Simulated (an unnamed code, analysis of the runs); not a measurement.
# Scatterers in a linear Au chain, part 3 of 3

Which defect blocks the current most, and in which spin?

unnamed code; DFT PBE, plane waves, PAW; relaxation of a chain's period (the session's first sound run).

So far, transmission at the energy nearest the Fermi level, one spin: step 4 (transmission between the leads) 0.991.

## 6. Relaxation of the scattering region

This step: DFT PBE, plane waves, PAW; relaxation of a junction in a chain, ends held (unnamed code).

System of this step: linear Au chain, two Au replaced by Ga, 3 periods apart. The cell holds 13 atoms: 11 Au and 2 Ga. Cell: a = 7.500 Å, b = 7.500 Å, c = 33.054 Å, α = 90.0°, β = 90.0°, γ = 90.0°. Regions: held atoms, 8 atoms (8 Au); free atoms, 5 atoms (3 Au and 2 Ga). Vacuum lies along a and b. The structure's axis is c.

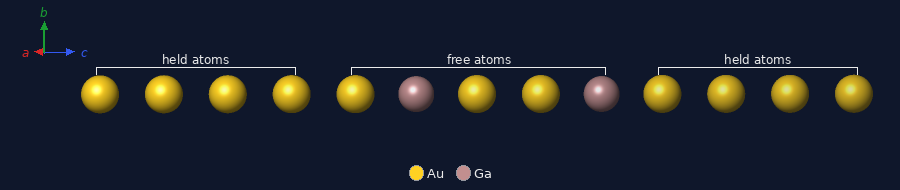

The cell of this step (gold yellow, gallium pink).

5 atoms at the defect are free to relax, while 8 stay where the perfect chain has them, so that the ends still repeat as a lead.

Input file input.yaml:

```yaml
crystal:
  lattice:
    - [7.5, 0.0, 0.0]
    - [0.0, 7.5, 0.0]
    - [0.0, 0.0, 33.0536966863]
  atoms:
    - { symbol: Au, position: [0.5, 0.5, 0.0] }
    - { symbol: Au, position: [0.5, 0.5, 0.078095994] }
    - { symbol: Au, position: [0.5, 0.5, 0.156191987] }
    - { symbol: Au, position: [0.5, 0.5, 0.234287981] }
    - { symbol: Au, position: [0.5, 0.5, 0.312383974] }
    - { symbol: Ga, position: [0.5, 0.5, 0.386667989] }
    - { symbol: Au, position: [0.5, 0.5, 0.460952003] }
    - { symbol: Au, position: [0.5, 0.5, 0.539047997] }
    - { symbol: Ga, position: [0.5, 0.5, 0.613332011] }
    - { symbol: Au, position: [0.5, 0.5, 0.687616026] }
    - { symbol: Au, position: [0.5, 0.5, 0.765712019] }
    - { symbol: Au, position: [0.5, 0.5, 0.843808013] }
    - { symbol: Au, position: [0.5, 0.5, 0.921904006] }
kpoints:
  mp_grid: { grid: [1, 1, 2] }
scf:
  occupations: { method: fermi_dirac, width: 0.05 }
hamiltonian:
  xc: pbe
relax:
  constraints: [{ sites: [0, 1, 2, 3, 9, 10, 11, 12] }]
  f_tol: 0.03
  max_steps: 40
```

Run with:

```
dft run input.yaml --threads 4 --pin off --max-ram 8192MiB --backend cpu --events-out ev --progress --plain --runs-dir out
```

Numbers of over 12 decimals in the logs are rounded to 6 here.

What it wrote:

```text
Warning: crystal.symmetry: narrowed to the stabiliser of the relax constraints — unitary ops 16 → 8; lowered at sites 4, 9 (the operations that carried what is held of a site onto what its image site leaves free; the constrained walk keeps no symmetry that its constraints do not admit)
[...]
Crystal: 13 atoms, lattice volume = 1859.270 Å³
Basis set: ecut = 420 eV, 36375 PW (Γ), exchange–correlation on 108×108×450 points (8 copies of the dense FFT grid, shifted against one another)
Bands: 141, of which v1, the nominal top of the filled ones, is band 118 counted from 1 (117 counted from 0)
Symmetry: 8 space group operations
k-points: 2
[...]
SCF iter   1: F=—  HF=-152194.650778 eV  |F-HF|=—  |Δ(HF+E_count)|=         —  Δρ=4.87e-3  dr2=5.08e0  ethr=1.77e-3  ⟨swp⟩=7.5  Hψ=1174  notcnv=0  defer=4
[...]
SCF iter  11: F=-152194.247291 eV  HF=-152194.247293 eV  |F-HF|=1.97e-6  |Δ(HF+E_count)|=   4.49e-6  Δρ=7.94e-6  dr2=2.94e-6  ethr=9.57e-9  ⟨swp⟩=3.0  Hψ=842  notcnv=0
SCF 1 converged in 11 iterations: F = -152194.247291 eV  dr2 = 2.94e-6
[...]
relax step   1: F+E_penalty+E_count = -152194.24729128 eV  Δ(F+E_penalty+E_count) = +0.000e0 eV  max|allowed force component| = 8.135e-1 eV/Å  Δτ_max = 0.0000 Å  (11 SCF iters, dr2 threshold 2.25e-5 eV, accepted)
[...]
SCF iter   5: F=-152194.318540 eV  HF=-152194.318561 eV  |F-HF|=2.12e-5  |Δ(HF+E_count)|=   4.20e-5  Δρ=2.65e-5  dr2=2.95e-5  ethr=1.76e-8  ⟨swp⟩=3.0  Hψ=1107  notcnv=0
SCF 2 converged in 5 iterations: F = -152194.318540 eV  dr2 = 2.95e-5
relax step   2: F+E_penalty+E_count = -152194.31854019 eV  Δ(F+E_penalty+E_count) = -7.125e-2 eV  max|allowed force component| = 1.323e-1 eV/Å  Δτ_max = 0.0991 Å  (5 SCF iters, dr2 threshold 4.14e-5 eV, accepted)
SCF iter   1: F=—  HF=-152194.322868 eV  |F-HF|=—  |Δ(HF+E_count)|=         —  Δρ=2.67e-4  dr2=1.33e-3  ethr=6.48e-6  ⟨swp⟩=3.0  Hψ=504  notcnv=0  defer=32
[...]
SCF iter   5: F=-152194.320972 eV  HF=-152194.320972 eV  |F-HF|=4.21e-7  |Δ(HF+E_count)|=   2.71e-6  Δρ=4.05e-6  dr2=5.92e-7  ethr=4.66e-10  ⟨swp⟩=3.0  Hψ=1109  notcnv=0
SCF 3 converged in 5 iterations: F = -152194.320972 eV  dr2 = 5.92e-7
relax step   3: F+E_penalty+E_count = -152194.32097193 eV  Δ(F+E_penalty+E_count) = -2.432e-3 eV  max|allowed force component| = 7.257e-3 eV/Å  Δτ_max = 0.0147 Å  (5 SCF iters, dr2 threshold 1.09e-6 eV, accepted)
[...]
SCF iter   4: F=-152194.320972 eV  HF=-152194.320972 eV  |F-HF|=2.47e-8  |Δ(HF+E_count)|=   2.04e-8  Δρ=7.72e-7  dr2=2.53e-8  ethr=4.26e-11  ⟨swp⟩=4.0  Hψ=872  notcnv=0
SCF 4 converged in 4 iterations: F = -152194.320972 eV  dr2 = 2.53e-8
relax step   4: F+E_penalty+E_count = -152194.32097234 eV  Δ(F+E_penalty+E_count) = -4.131e-7 eV  max|allowed force component| = 7.217e-3 eV/Å  Δτ_max = 0.0000 Å  (4 SCF iters, accepted)
SCF converged after 4 iterations
Free energy (F): -152194.320972 eV
[...]
Internal energy: -152194.242784 eV  (E = F + TS)
E sigma→0 (E₀):  -152194.281878 eV
Entropy (-TS):   -0.078188 eV (-6.014 meV/atom)
Fermi energy:    -2.797627 eV
[...]
--- Forces (eV/Å), atoms counted from 1 ---
  atom   1  Au     0.00000000     0.00000000    -0.00025217
  atom   2  Au     0.00000000     0.00000000    -0.01092491
  atom   3  Au    -0.00000000     0.00000000    -0.04277604
  atom   4  Au     0.00000000     0.00000000     0.47817581
  atom   5  Au    -0.00000000     0.00000000    -0.00721692
  atom   6  Ga     0.00000000     0.00000000     0.00056895
  atom   7  Au    -0.00000000     0.00000000    -0.00034153
  atom   8  Au    -0.00000000     0.00000000    -0.00027233
  atom   9  Ga     0.00000000     0.00000000    -0.00007296
  atom  10  Au    -0.00000000     0.00000000    -0.38795090
  atom  11  Au     0.00000000     0.00000000    -0.10428913
  atom  12  Au    -0.00000000     0.00000000     0.06355136
  atom  13  Au     0.00000000     0.00000000     0.01179529
  max |Σ_I F_I| component: 5.49e-6 eV/Å
--- Relaxed structure (4 steps of the walk, 4 accepted, 0 SCFs on fresh bases) ---
  F+E_penalty+E_count = -152194.32097234 eV   max|allowed force component| = 7.217e-3 eV/Å
  atoms:
    - { symbol: Au, position: [0.5, 0.5, 0.0] }
    - { symbol: Au, position: [0.5, 0.5, 0.078095994] }
    - { symbol: Au, position: [0.5, 0.5, 0.156191987] }
    - { symbol: Au, position: [0.5, 0.5, 0.234288] }
    - { symbol: Au, position: [0.5, 0.5, 0.314248] }
    - { symbol: Ga, position: [0.5, 0.5, 0.386616] }
    - { symbol: Au, position: [0.5, 0.5, 0.460183] }
    - { symbol: Au, position: [0.5, 0.5, 0.541601] }
    - { symbol: Ga, position: [0.5, 0.5, 0.615202] }
    - { symbol: Au, position: [0.5, 0.5, 0.687616026] }
    - { symbol: Au, position: [0.5, 0.5, 0.765712] }
    - { symbol: Au, position: [0.5, 0.5, 0.843808] }
    - { symbol: Au, position: [0.5, 0.5, 0.921904006] }
```

Run time: 24 s. Hardware: 4 threads of Intel Xeon 6975P-C (Granite Rapids), shared host; peak memory 2.6 GiB.

The steps of the relaxation:

```csv
step,energy less that of the first step (eV),largest force component (eV/Å)
1,0.0000,0.8135
2,-0.0712,0.1323
3,-0.0737,0.0073
4,-0.0737,0.0072
```

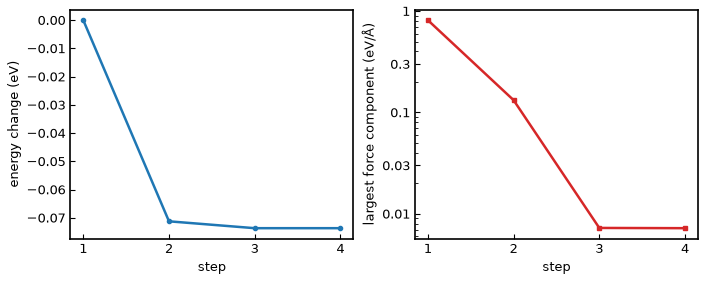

Energy and largest force along the relaxation.

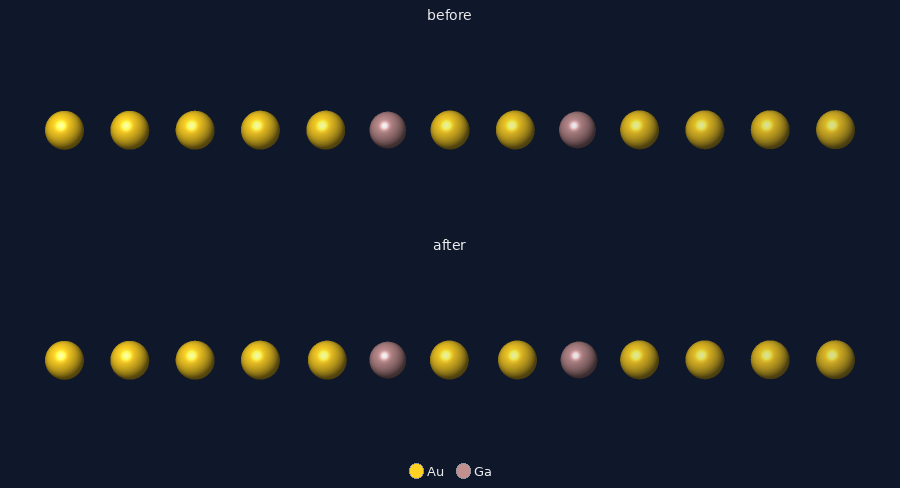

The structure before and after the relaxation, drawn at the same scale.

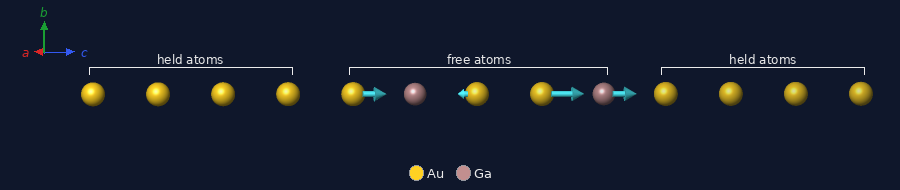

Displacements in the relaxation, exaggerated; the longest in the cell stands for 0.08 Å.

The atoms that moved most (Å):

```csv
atom,dx,dy,dz,length
Au8,0.000,0.000,0.084,0.084
Ga9,0.000,0.000,0.062,0.062
Au5,0.000,0.000,0.062,0.062
Au7,0.000,0.000,-0.025,0.025
```

Numbers from this step:

| Property | Result |
| --- | --- |
| energy at zero smearing | -152194.2819 eV |

The largest force component on a free atom ends at 0.007 eV/Å, under the limit of 0.03. The first Ga ends nearest to Au at 2.39 Å and Au at 2.43 Å.

## 7. The open system

This step: DFT PBE, plane waves, PAW; transmission of a junction in a chain (unnamed code).

The transmission is computed for this geometry in the same way.

Input file input.yaml:

```yaml
crystal:
  lattice:
    - [7.5, 0.0, 0.0]
    - [0.0, 7.5, 0.0]
    - [0.0, 0.0, 33.0536966863]
  atoms:
    - { symbol: Au, position: [0.5, 0.5, 0.0] }
    - { symbol: Au, position: [0.5, 0.5, 0.078095994] }
    - { symbol: Au, position: [0.5, 0.5, 0.156191987] }
    - { symbol: Au, position: [0.5, 0.5, 0.234287981] }
    - { symbol: Au, position: [0.5, 0.5, 0.3142483145] }
    - { symbol: Ga, position: [0.5, 0.5, 0.3866155525] }
    - { symbol: Au, position: [0.5, 0.5, 0.4601825667] }
    - { symbol: Au, position: [0.5, 0.5, 0.5416009539] }
    - { symbol: Ga, position: [0.5, 0.5, 0.6152022166] }
    - { symbol: Au, position: [0.5, 0.5, 0.687616026] }
    - { symbol: Au, position: [0.5, 0.5, 0.765712019] }
    - { symbol: Au, position: [0.5, 0.5, 0.843808013] }
    - { symbol: Au, position: [0.5, 0.5, 0.921904006] }
kpoints:
  mp_grid: { grid: [1, 1, 4] }
scf:
  occupations: { method: fermi_dirac, width: 0.05 }
hamiltonian:
  xc: pbe
output:
  transmission:
    e_range: [-2, 2]
    de: 0.035
    kmesh: [1, 1]
    reduced_basis: true
    leads: [[12, 0]]
  dos: { projected: true, e_range: [-4, 3] }
  write_potential: true
  write_density: true
  volumetric_format: npy
```

What it wrote:

```text
[...]
Crystal: 13 atoms, lattice volume = 1859.270 Å³
Basis set: ecut = 420 eV, 36375 PW (Γ)
Bands: 141, of which v1, the nominal top of the filled ones, is band 118 counted from 1 (117 counted from 0)
Symmetry: 8 space group operations
[...]
k-points: 3 of 4 (time reversal used)
[...]
SCF iter   1: F=—  HF=-152194.673712 eV  |F-HF|=—  |Δ(HF+E_count)|=         —  Δρ=4.77e-3  dr2=4.79e0  ethr=1.77e-3  ⟨swp⟩=7.3  Hψ=1797  notcnv=0  defer=4
[...]
SCF iter  13: F=-152194.325302 eV  HF=-152194.325302 eV  |F-HF|=4.81e-8  |Δ(HF+E_count)|=   2.71e-8  Δρ=1.15e-6  dr2=4.62e-8  ethr=4.26e-11  ⟨swp⟩=3.0  Hψ=928  notcnv=0
SCF 1 converged in 13 iterations: F = -152194.325302 eV  dr2 = 4.62e-8
[...]
transmission: 42 of 252 steps passed
transmission: 84 of 252 steps passed
[...]
transmission: 252 of 252 steps passed
[...]
SCF converged after 13 iterations
Free energy (F): -152194.325302 eV
[...]
Internal energy: -152194.231425 eV  (E = F + TS)
E sigma→0 (E₀):  -152194.278364 eV
Entropy (-TS):   -0.093877 eV (-7.221 meV/atom)
Fermi energy:    -2.889891 eV
[...]
--- Band table (eV) ---
  k-point 0: bands = [... 114 lower, -3.1877, -3.0825, -3.0111, -3.0111, -2.0410, -1.8949, -1.1552, -1.1552, ... 19 higher]
  k-point 1: bands = [... 114 lower, -3.1014, -3.0115, -3.0115, -2.9703, -2.3744, -1.5223, -1.1550, -1.1550, ... 19 higher]
  k-point 2: bands = [... 114 lower, -3.0986, -3.0118, -3.0118, -2.7101, -2.7039, -1.2029, -1.1548, -1.1548, ... 19 higher]
--- Transmission ---
  basis      : 497 plane waves across, 42 finite elements along
  points     : 1, standing for a mesh of 1 x 1
[...]
filled         : 38.5 meV under the level at which it is neutral
    channels       : 3.000000e0 a spin
[...]
junction   : crystal 0 to crystal 0, -0.59 to 29.88 Å
    transmission   : 9.993768e-1 a spin
[...]
conductance    : 1.3764e14 S/m² at 300 K (1.3953e14 on every other energy)
[...]
resistance     : 4.4857e-3 Ω µm² beyond half of each lead's own
```

It took 60 s on 4 threads; peak memory 3.1 GiB; 3.2 min of CPU time.

This step gave:

| Property | Result |
| --- | --- |
| energy at zero smearing | -152194.2784 eV |
| transmission at the energy nearest the Fermi level, one spin | 0.9994 |
| channels at the energy nearest the Fermi level, one spin | 3 |
| step of the lead's Hamiltonian | 62 meV |
| conductance of the junction | 0.9992 G₀ |

Transmission, one spin against energy, zero at the Fermi level:

```csv
energy (eV),"transmission, one spin"
-2.0000,0.654
-1.7900,0.639
-1.7550,0.206
-1.5100,0.0203
-1.4400,0.941
-1.2650,0.260
-0.9850,0.997
-0.7400,0.967
-0.4950,0.980
-0.2500,0.991
-0.0050,0.999
0.1350,1.000
0.2400,0.999
0.4850,0.990
0.7650,0.959
1.0100,0.910
1.2550,0.845
1.5000,0.771
1.7450,0.696
```

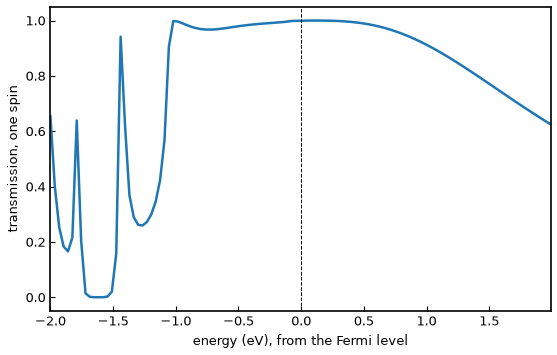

Transmission, one spin against energy.

Table of open channels of the lead, one spin by energy, zero at the Fermi level:

```csv
energy (eV),"open channels of the lead, one spin"
-2.000,3
-1.510,3
-0.985,6
-0.495,4
-0.005,3
0.485,1
1.010,1
1.500,1
```

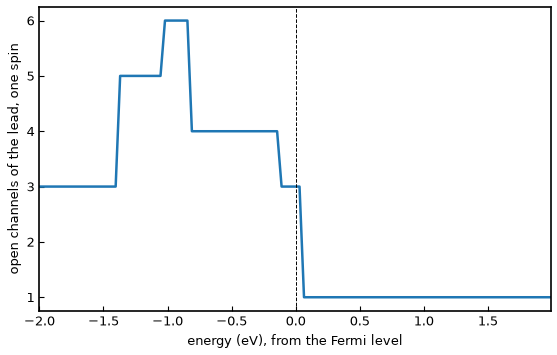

Open channels of the lead, one spin against energy.

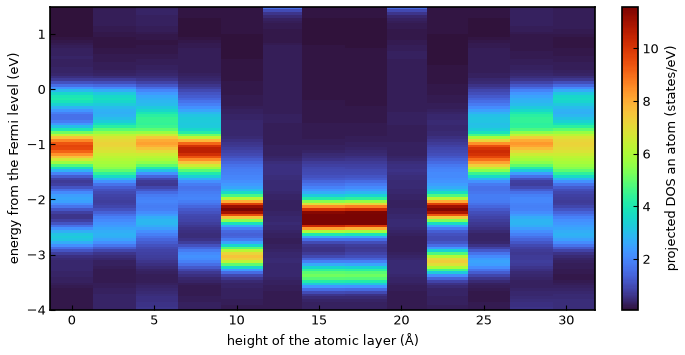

Projected DOS an atom over height of the atomic layer and energy from the Fermi level. Layers: Au Au Au Au Au Ga Au Au Ga Au Au Au Au (hydrogen named only where alone); broadened by a Gaussian of 0.15 eV, since few k-points sample the long cell.

The conductance is 0.999 G₀, with 3 channels a spin open in the lead. The lead's Hamiltonian steps by 62.0 meV, which the program calls too much for a lead.

## 8. Conductance and thermopower from T(E)

This step: Landauer integrals over the computed T(E), interpolated linearly between its energies (analysis of the runs above).

This step gave:

| Property | Result |
| --- | --- |
| conductance at 300 K, interpolated from T(E) | 0.9992 G₀ |
| thermopower at 300 K | -0.09032 μV/K |
| Lorenz number over L0 | 0.9987 |

T(E) held rigid; rough near sharp steps of T(E). The conductance at 300 K by shift of the leads' level:

```csv
shift of the leads' level (eV),conductance at 300 K (G₀)
-1.50,0.187
-1.25,0.282
-1.00,0.954
-0.75,0.968
-0.50,0.979
-0.25,0.991
0.00,0.999
0.25,0.999
0.50,0.989
0.75,0.961
1.00,0.912
1.25,0.846
1.50,0.771
```

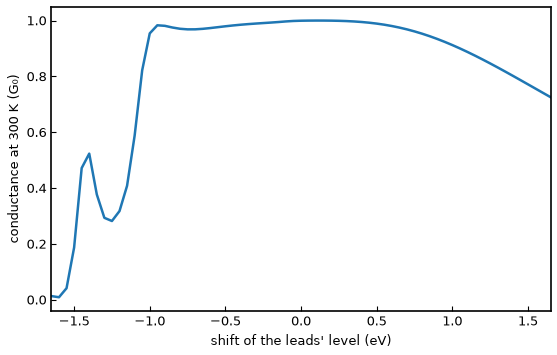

Conductance at 300 K, plotted against shift of the leads' level.

T(E) held rigid; rough near sharp steps of T(E). Thermopower at 300 K against shift of the leads' level:

```csv
shift of the leads' level (eV),thermopower at 300 K (μV/K)
-1.50,-169
-1.25,-6.50
-1.00,-11.6
-0.75,0.149
-0.50,-0.460
-0.25,-0.262
0.00,-0.0903
0.25,0.110
0.50,0.530
0.75,1.18
1.00,1.88
1.25,2.48
1.50,2.92
```

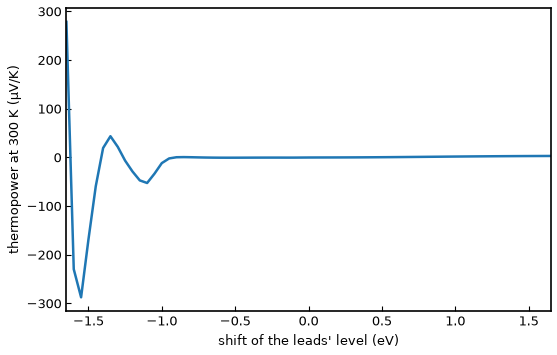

Thermopower at 300 K against shift of the leads' level.

The two levels move by half the bias each and T(E) is held rigid. Table of current from the zero-bias T(E) by bias:

```csv
bias (V),current from the zero-bias T(E) (μA)
0.000,0
0.100,7.74
0.200,15.5
0.300,23.2
0.400,30.9
0.500,38.6
0.600,46.3
0.700,54.0
0.800,61.7
0.900,69.4
1.000,77.0
1.100,84.6
1.200,92.2
1.300,99.8
1.400,107
1.500,115
1.600,122
1.700,130
1.800,137
1.900,145
2.000,152
```

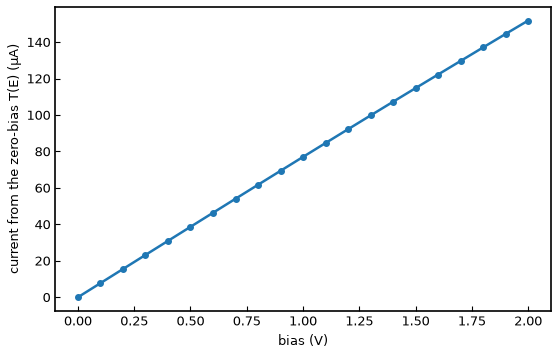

Current from the zero-bias T(E), plotted against bias.

The thermopower is -0.0903 μV/K. The Lorenz ratio is 1.00, where the Wiedemann-Franz law gives 1. Moving the level by up to 0.1 eV either way gives -0.29 to -0.0092 μV/K.

## 9. What came out

```yaml
conductance_of_the_perfect_wire: 1.41 G₀
conductance_one_atom_moved_sideways_not_relaxed: 0.993 G₀
thermopower_one_atom_moved_sideways_not_relaxed: 0.215 μV/K
conductance_two_au_replaced_by_ga_3_periods_apart: 0.999 G₀
thermopower_two_au_replaced_by_ga_3_periods_apart: -0.0903 μV/K
```

In words: Summed over the computed window, 54 % of the lead's open channels pass the defect; the conductance at 300 K is 0.993 G₀. With one atom moved sideways, not relaxed, 75 % of the conductance of that run's own lead (1.33 G₀) is left. With two Au replaced by Ga, 3 periods apart, 38 % of the conductance of that run's own lead (2.61 G₀) is left, but 71 % of the perfect wire's own run (1.41 G₀): the two leads differ, so the share is not well defined. Transport is coherent and elastic here: the atoms are frozen, so scattering by vibrations plays no part. In 1 junction run the lead taken from the cell conducts 2.61 G₀ against 1.41 G₀ for the perfect chain's own run, a sign of another magnetic state or a shifted level there. The free region is short: held atoms still bear up to 0.5 eV/Å after a relaxation, and in that cell it isn't centred on the defect. Spin-orbit coupling is left out, which matters for the bands of heavy atoms. In 1 run the program finds the step of the lead's Hamiltonian too large, so longer leads may change the transmission. One term of the program's error estimate for a conductance, of a junction or of the perfect wire, reaches 31 % in this session. A cell with an odd number of electrons ran without spin; a level of the scatterer near the Fermi level could split if spin were allowed. Conductances of a perfect chain off the multiples of half a G0 come from band edges within the thermal window; the square box also splits pairs of bands that an isolated chain keeps degenerate, which moves such edges. The lead's cell of one atom keeps the chain straight and evenly spaced; a zigzag or dimerised form may lie lower.

[Logs are printed without paths, hosts, clocks, repeated set-up lines and the standing remarks that a program may print on its own settings, such as how far it seeks lower states.]

[Hosts, paths, dates, database ids (printed as entryN), source tags and the programs' standing remarks are cut or masked in the printed files.]
